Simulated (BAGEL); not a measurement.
# C3H4FS− (SMILES C=C(F)C[S-]) at HF/6-31G(d) (density fitting with qzvpp-jkfit, spherical functions)

Aim: the vertical ionisation energy of C3H4FS− at HF/6-31G* (density fitting with qzvpp-jkfit, spherical functions), from 2 runs. 

The results are computed with BAGEL 1.2.2.

4 further runs of the same task are left out: 1 that didn't finish, 3 set aside as unsound or not needed.

### Step 1. Starting point

C3H4FS−: 9 atoms, total charge -1, spin state singlet. SMILES: `C=C(F)C[S-]`. Geometry: relaxed at GFN2-xTB. This is one conformer, not always the lowest.

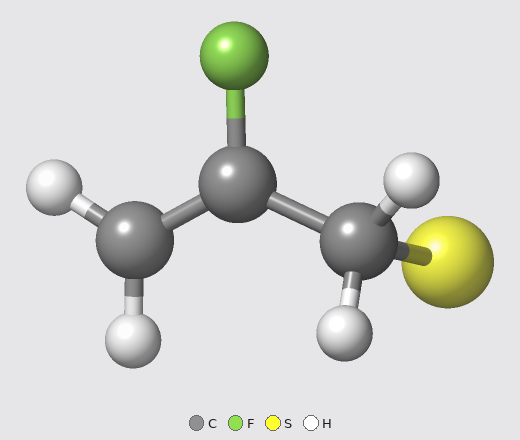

Viewed from a chosen angle; carbon grey, fluorine green, sulfur yellow, hydrogen white.

### Step 2. A single-point energy at HF/6-31G(d) (density fitting with qzvpp-jkfit, spherical functions)

File hf.json:

```json
{ "bagel": [

{
  "title": "molecule",
  "basis": "6-31gs.json",
  "df_basis": "qzvpp-jkfit",
  "angstrom": "true",
  "geometry": [
    { "atom": "C", "xyz": [      -0.453640,       0.876150,       1.016400 ] },
    { "atom": "C", "xyz": [       0.392500,       0.151550,       0.292280 ] },
    { "atom": "F", "xyz": [       1.731720,       0.370290,       0.485440 ] },
    { "atom": "C", "xyz": [       0.080600,      -0.860230,      -0.735060 ] },
    { "atom": "S", "xyz": [      -0.235990,       0.035190,      -2.294430 ] },
    { "atom": "H", "xyz": [      -0.109650,       1.652990,       1.677140 ] },
    { "atom": "H", "xyz": [      -1.512120,       0.747300,       0.896780 ] },
    { "atom": "H", "xyz": [      -0.816270,      -1.427690,      -0.462260 ] },
    { "atom": "H", "xyz": [       0.922860,      -1.545540,      -0.876290 ] }
  ]
},

{ "title": "hf", "charge": -1 },

{ "title": "print", "file": "orbitals.molden", "orbitals": "true" }

]}
```

The basis set 6-31G* is read from a file made from the Basis Set Exchange's data (not shown).

Run with:

```sh
$ BAGEL_NUM_THREADS=1 BAGEL hf.json > hf.out
```

Output:

```text
* using 1 threads per process

  ===============================================================
  ===============================================================

  *** Geometry ***

  { "atom" : "C", "xyz" : [     -0.857255,      1.655684,      1.920718 ] },
  { "atom" : "C", "xyz" : [      0.741718,      0.286388,      0.552329 ] },
  { "atom" : "F", "xyz" : [      3.272477,      0.699747,      0.917349 ] },
  { "atom" : "C", "xyz" : [      0.152312,     -1.625599,     -1.389062 ] },
  { "atom" : "S", "xyz" : [     -0.445956,      0.066499,     -4.335844 ] },
  { "atom" : "H", "xyz" : [     -0.207208,      3.123698,      3.169335 ] },
  { "atom" : "H", "xyz" : [     -2.857493,      1.412192,      1.694669 ] },
  { "atom" : "H", "xyz" : [     -1.542527,     -2.697943,     -0.873545 ] },
  { "atom" : "H", "xyz" : [      1.743953,     -2.920647,     -1.655948 ] },

  Number of auxiliary basis functions:      502

  Since a DF basis is specified, we compute 2- and 3-index integrals:
    o Being stored without compression. Storage requirement is 0.027 GB

  Number of basis functions:       82
  Number of electrons      :       47

    * METHOD: MOLECULE                             0.19

  *** RHF ***

  === Nuclear Repulsion ===
   205.1192485710

      * DIIS with orbital gradients will be used.

  === RHF iteration (6-31gs.json) ===
      0       -612.68563768          0.01561710           0.06
      1       -612.82038103          0.00778171           0.05
      2       -612.84856876          0.00183679           0.05
      3       -612.85061284          0.00052676           0.05
      4       -612.85079233          0.00010223           0.05
      5       -612.85080738          0.00004017           0.05
      6       -612.85080936          0.00001589           0.05
      7       -612.85080974          0.00000546           0.05
      8       -612.85080978          0.00000212           0.05
      9       -612.85080979          0.00000110           0.05
     10       -612.85080979          0.00000039           0.05
     11       -612.85080979          0.00000017           0.05
     12       -612.85080979          0.00000006           0.07
     13       -612.85080979          0.00000003           0.07
     14       -612.85080979          0.00000001           0.07
     15       -612.85080979          0.00000000           0.07
    * SCF iteration converged.

    * Permanent dipole moment:
           (   -0.299202,     0.311058,    -2.364684) a.u.

    * METHOD: HF                                   1.03

    * METHOD: PRINT                                0.01

  ===============================================================
```

It took 1.4 s on 1 thread of Intel Xeon 6975P-C (Granite Rapids), shared host; peak memory 0.12 GiB.

### Step 3. Doublet neutral C3H4FS

File hf.json:

```json
{ "bagel" : [

{
  "title" : "molecule",
  "basis" : "6-31gs.json",
  "df_basis" : "qzvpp-jkfit",
  "angstrom" : true,
  "geometry" : [
    { "atom" : "C", "xyz" : [      -0.453640,       0.876150,       1.016400 ] },
    { "atom" : "C", "xyz" : [       0.392500,       0.151550,       0.292280 ] },
    { "atom" : "F", "xyz" : [       1.731720,       0.370290,       0.485440 ] },
    { "atom" : "C", "xyz" : [       0.080600,      -0.860230,      -0.735060 ] },
    { "atom" : "S", "xyz" : [      -0.235990,       0.035190,      -2.294430 ] },
    { "atom" : "H", "xyz" : [      -0.109650,       1.652990,       1.677140 ] },
    { "atom" : "H", "xyz" : [      -1.512120,       0.747300,       0.896780 ] },
    { "atom" : "H", "xyz" : [      -0.816270,      -1.427690,      -0.462260 ] },
    { "atom" : "H", "xyz" : [       0.922860,      -1.545540,      -0.876290 ] }
  ]
},

{ "title" : "uhf", "nopen" : 1 },

{ "title" : "print", "file" : "orbitals.molden", "orbitals" : true }

]}
```

The basis set 6-31G* is read from a file made from the Basis Set Exchange's data (not shown).

Run with:

```sh
$ BAGEL_NUM_THREADS=1 BAGEL hf.json > hf.out
```

Output:

```text
* using 1 threads per process

  ===============================================================
  ===============================================================

  *** Geometry ***

  { "atom" : "C", "xyz" : [     -0.857255,      1.655684,      1.920718 ] },
  { "atom" : "C", "xyz" : [      0.741718,      0.286388,      0.552329 ] },
  { "atom" : "F", "xyz" : [      3.272477,      0.699747,      0.917349 ] },
  { "atom" : "C", "xyz" : [      0.152312,     -1.625599,     -1.389062 ] },
  { "atom" : "S", "xyz" : [     -0.445956,      0.066499,     -4.335844 ] },
  { "atom" : "H", "xyz" : [     -0.207208,      3.123698,      3.169335 ] },
  { "atom" : "H", "xyz" : [     -2.857493,      1.412192,      1.694669 ] },
  { "atom" : "H", "xyz" : [     -1.542527,     -2.697943,     -0.873545 ] },
  { "atom" : "H", "xyz" : [      1.743953,     -2.920647,     -1.655948 ] },

  Number of auxiliary basis functions:      502

  Since a DF basis is specified, we compute 2- and 3-index integrals:
    o Being stored without compression. Storage requirement is 0.027 GB

  Number of basis functions:       82
  Number of electrons      :       47

    * METHOD: MOLECULE                             0.19

  *** Open-shell HF ***

  === Nuclear Repulsion ===
   205.1192485710

      * DIIS with orbital gradients will be used.

  === UHF iteration (6-31gs.json) ===
      0       -612.66357758          0.03069366           0.10
      1       -612.78330400          0.01715395           0.11
      2       -612.80828771          0.01031368           0.15
      3       -612.82073212          0.00138055           0.11
      4       -612.82161535          0.00041142           0.11
      5       -612.82172314          0.00018296           0.10
      6       -612.82177133          0.00008784           0.10
      7       -612.82178395          0.00006473           0.10
      8       -612.82179316          0.00005111           0.10
      9       -612.82180539          0.00004355           0.10
     10       -612.82181166          0.00004300           0.10
     11       -612.82181674          0.00004268           0.10
     12       -612.82182634          0.00004254           0.15
     13       -612.82184375          0.00004222           0.11
     14       -612.82190125          0.00004130           0.11
     15       -612.82202774          0.00004140           0.10
     16       -612.82202091          0.00004064           0.10
     17       -612.82219410          0.00007487           0.09
     18       -612.82216843          0.00005200           0.10
     19       -612.82228975          0.00010566           0.09
     20       -612.82226170          0.00003254           0.11
     21       -612.82230985          0.00016111           0.10
     22       -612.82232973          0.00002773           0.10
     23       -612.82231087          0.00011473           0.10
     24       -612.82237596          0.00001985           0.11
     25       -612.82236075          0.00003208           0.10
     26       -612.82238297          0.00001556           0.15
     27       -612.82239203          0.00001307           0.15
     28       -612.82240319          0.00000936           0.11
     29       -612.82241248          0.00000743           0.11
     30       -612.82242162          0.00000459           0.11
     31       -612.82242473          0.00000284           0.11
     32       -612.82242590          0.00000162           0.10
     33       -612.82242649          0.00000115           0.10
     34       -612.82242658          0.00000104           0.11
     35       -612.82242662          0.00000101           0.10
     36       -612.82242667          0.00000095           0.13
     37       -612.82242686          0.00000076           0.15
     38       -612.82242706          0.00000056           0.13
     39       -612.82242716          0.00000047           0.11
     40       -612.82242724          0.00000039           0.11
     41       -612.82242727          0.00000032           0.11
     42       -612.82242728          0.00000028           0.10
     43       -612.82242729          0.00000022           0.10
     44       -612.82242729          0.00000016           0.10
     45       -612.82242729          0.00000011           0.10
     46       -612.82242729          0.00000009           0.10
     47       -612.82242729          0.00000008           0.10
     48       -612.82242729          0.00000008           0.15
     49       -612.82242730          0.00000006           0.15
     50       -612.82242730          0.00000005           0.11
     51       -612.82242730          0.00000003           0.11
     52       -612.82242730          0.00000002           0.11
     53       -612.82242730          0.00000002           0.10
     54       -612.82242730          0.00000001           0.10
     55       -612.82242730          0.00000001           0.10
     56       -612.82242730          0.00000001           0.10
     57       -612.82242730          0.00000001           0.10
    * SCF iteration converged.

    * S^2 (UHF) is 0.8158

    * Permanent dipole moment:
           (    0.533692,     0.452439,    -0.360409) a.u.

    * METHOD: UHF                                  6.54

    * METHOD: PRINT                                0.01

  ===============================================================
```

It took 6.9 s on 1 thread of Intel Xeon 6975P-C (Granite Rapids), shared host; peak memory 0.12 GiB.

### Step 4. What came out

At HF/6-31G* (density fitting with qzvpp-jkfit, spherical functions):

| quantity | value |
| --- | --- |
| singlet C3H4FS−: total energy | -612.85081 Eh |
| singlet C3H4FS−: HOMO energy | -2.21 eV |
| singlet C3H4FS−: LUMO energy | 9.32 eV |
| singlet C3H4FS−: HOMO–LUMO gap (to an unbound level, set by the basis) | 11.54 eV |
| doublet neutral C3H4FS: total energy | -612.82243 Eh |
| doublet neutral C3H4FS: dipole moment | 2.00 D |
| doublet neutral C3H4FS: ⟨S²⟩ | 0.816 |
| vertical detachment energy (to the doublet neutral) | 0.772 eV |

What this shows: Removing an electron at fixed nuclei costs 0.77 eV (17.8 kcal/mol). The negative HOMO energy of the first species, 2.21 eV, lies 1.44 eV above that difference.
